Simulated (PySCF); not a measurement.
# C4H9N: what the fields show

```yaml
atoms:
  - { symbol: C, position_ang: [-0.0051, -1.0619, -0.5138] }
  - { symbol: C, position_ang: [1.1612, -0.1289, -0.1367] }
  - { symbol: C, position_ang: [0.4965, 0.9635, 0.7112] }
  - { symbol: N, position_ang: [-0.8792, 1.0662, 0.2433] }
  - { symbol: C, position_ang: [-1.2653, -0.3153, -0.0229] }
  - { symbol: H, position_ang: [-0.0388, -1.2316, -1.5919] }
  - { symbol: H, position_ang: [0.0857, -2.0416, -0.0403] }
  - { symbol: H, position_ang: [1.6035, 0.3139, -1.0329] }
  - { symbol: H, position_ang: [1.9616, -0.6460, 0.3961] }
  - { symbol: H, position_ang: [0.4783, 0.6643, 1.7654] }
  - { symbol: H, position_ang: [1.0005, 1.9300, 0.6550] }
  - { symbol: H, position_ang: [-0.8889, 1.5855, -0.6277] }
  - { symbol: H, position_ang: [-2.0939, -0.3520, -0.7319] }
  - { symbol: H, position_ang: [-1.6207, -0.7579, 0.9133] }
```

Geometry: PBE0-D3(BJ)/def2-TZVP.

These are results of PySCF, PBE0/pcSseg-2, SCF density, gas phase, non-relativistic, not measurements.

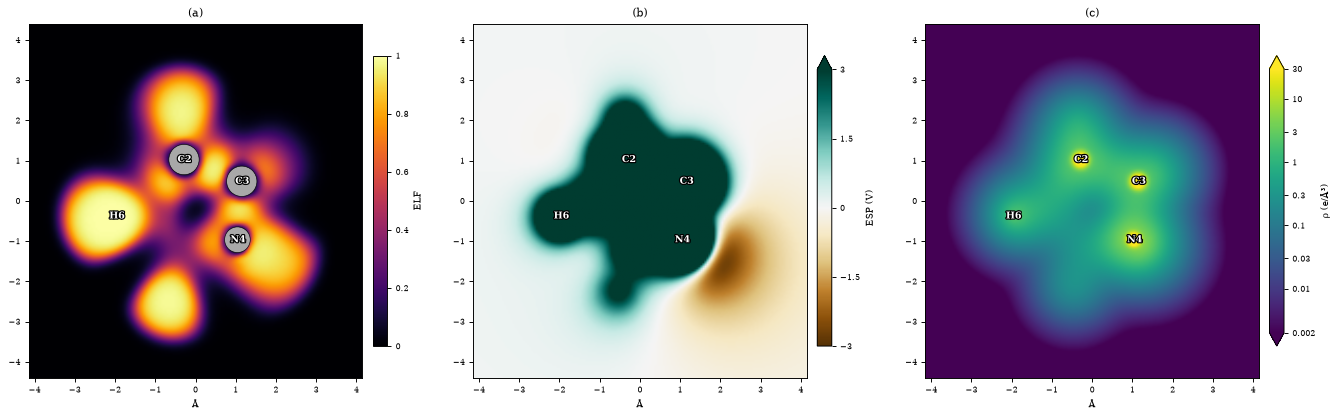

Figure 1. (a) electron localisation function; (b) molecular electrostatic potential; (c) electron density on the plane of atoms C2, C3 and N4. Grey discs cover the atomic cores in the ELF map.

Q: Describe what can be read from this map.

A: Atoms in the plane: C, N and H. C–N (1.46 Å): ρ is about 1.9 e/Å³ halfway; the ELF peaks at about 0.90 between the atoms; localised, covalent bonding. C–C (1.53 Å): ρ at the midpoint is about 1.7 e/Å³; the ELF peaks at about 0.95 between the atoms (a covalent bond). The ELF also peaks beside N4, away from the bonds: lone-pair regions. In this plane, outside the dense part of the molecule, the potential is most negative (−2.7 V) near N4.

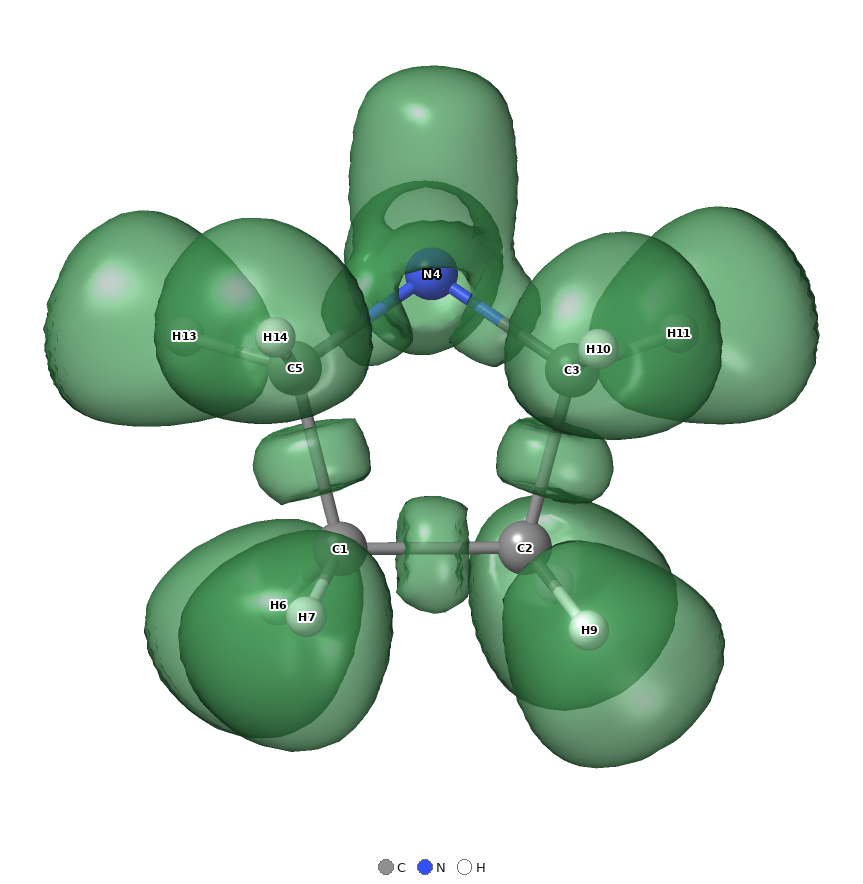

Figure 2. Isosurface of the electron localisation function at 0.75 (green), seen across its widest extent. Only the valence region is drawn (cores and ρ < 0.01 e/Å³ removed).

Q: Where are the electrons localised?

A: The surface consists of three regions between bonded C–C atoms (shared pairs), eight regions around hydrogen nuclei and one joined region spread over several atoms (H, N), in which their bonds and any lone pairs are merged.

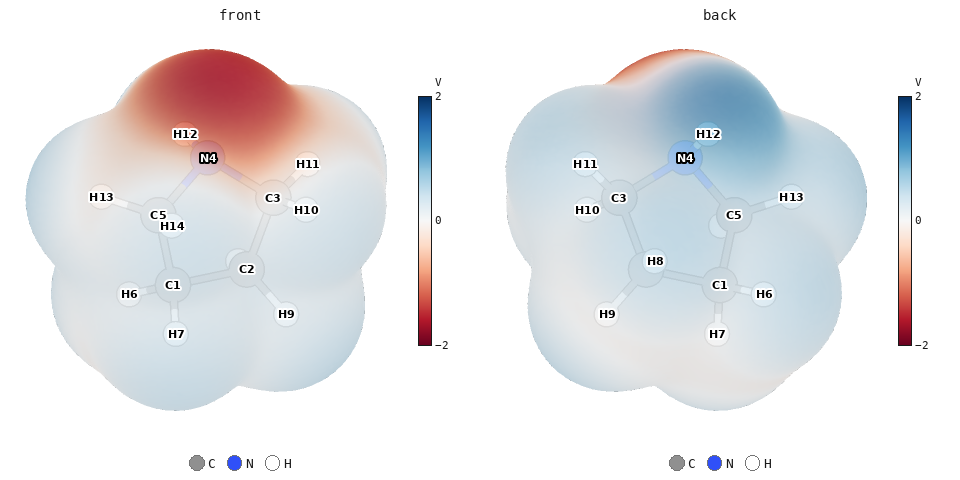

Figure 3. The molecular electrostatic potential painted on the density surface at 0.001 e/bohr³, seen from the front and from behind; red is negative and blue positive.

Q: Which sites attract a positive test charge, and which a negative one?

A: A positive charge is drawn to the negative regions and a negative charge to the positive ones. The most negative region (about −1.5 V, or −35 kcal/mol for a unit charge) lies over N4, the most positive (about +1.0 V, or +23 kcal/mol for a unit charge) over H12. N4 is a likely acceptor of a hydrogen bond.

The PBE0/pcSseg-2 NMR shielding run behind this (14 atoms in its input) needed 44 s (wall time) on one thread of Arm Neoverse V1, with a peak memory of 1.3 GiB. The host was shared with other jobs.
